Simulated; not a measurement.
## Ti2CCl2 MXene under Ti2CO2 MXene, AA': dipole of the cell against applied field, fitted and tested on a withheld row

System: Ti2CCl2 MXene under Ti2CO2 MXene, AA', 2 Cl, 4 Ti, 2 C and 2 O in the cell. Cell as run: a = 3.059, b = 3.059, c = 30.541 Å, angles 90.0, 90.0, 120.0°, 10 atoms. From the study “Stack of Ti2CCl2 MXene under Ti2CO2 MXene, upper layer turned by 180° in a perpendicular field”.

Method: plane-wave DFT, PBEsol-D3(BJ), built-in PAW; response to a field along the normal, atoms held. There is no gap over 0.03 eV, with or without the field. The main runs have no spin polarisation; a magnetic state could lie lower and would change these results.

Results; the value marked ? is withheld:

```tsv
applied field (V/Å)	dipole of the cell (e·Å)
-0.25	-0.2043
-0.03	-0.0684
0	-0.0499
0.03	-0.0314
0.15	?
0.25	0.1044
```

Fit the rows given and predict the dipole of the cell at applied field = 0.15 V/Å.

**Law.** In a weak field the induced dipole is proportional to the field, so the points should lie on a straight line whose intercept is the permanent dipole. In symbols, p = c0 + c1 F, with dipole of the cell in e·Å.

**Fit.** Least squares on 5 rows: the means are 0 for F and -0.04992 for the value; the sums about the means are Sxx = 0.1268 and Sxy = 0.078285. So c1 = Sxy/Sxx = 0.61739 and c0 = -0.04992 − c1 × 0 = -0.04992.

```tsv
applied field (V/Å)	computed	fit	computed − fit
-0.25	-0.2043	-0.20427	-0.00003
-0.03	-0.0684	-0.06844	0.00004
0	-0.0499	-0.04992	0.00002
0.03	-0.0314	-0.03140	0.00000
0.25	0.1044	0.10443	-0.00003
```

The slope, 0.617 e Å²/V, is the response of the cell; times 14.40 eV Å it is a polarisability volume α of 8.89 Å³. Over the cell's area of 8.102 Å², 4πα/A = 13.8 Å, which in a slab model is d (1 − 1/ε).

**Prediction.** At applied field = 0.15 V/Å the law predicts 0.04269 e·Å. The computed value is 0.0427 e·Å, within one unit of its last digit of the prediction. The row lies between fitted rows, so this is an interpolation. The miss is of the size of the rounding of the printed values.

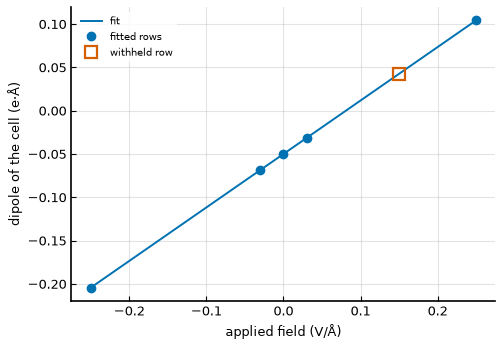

The rows, the fitted law and the withheld row.

Measured cost of this study's runs, whether or not they are used above (PBEsol-D3(BJ), Ti2CClO, 10 atoms, k-mesh 18×18×1, cutoff 420 eV), all on 4 threads of Arm Neoverse V2, shared host:

| run | runs | wall time |
| --- | --- | --- |
| SCF, bands and DOS | 2 | 47 to 52 s each |
| SCF and bands | 4 | 34 to 35 s each |

[Logs are printed without paths, hosts, clocks, repeated set-up lines and the standing remarks that a program may print on its own settings, such as how far it seeks lower states.]

[Hosts, paths, dates, database ids (printed as entryN), source tags and the programs' standing remarks are cut or masked in the printed files.]

[Maps of the electrostatic potential energy from the program leave out the sawtooth potential of an applied field or a dipole correction, so their vacuum need not be flat; planar profiles and work functions include it.]
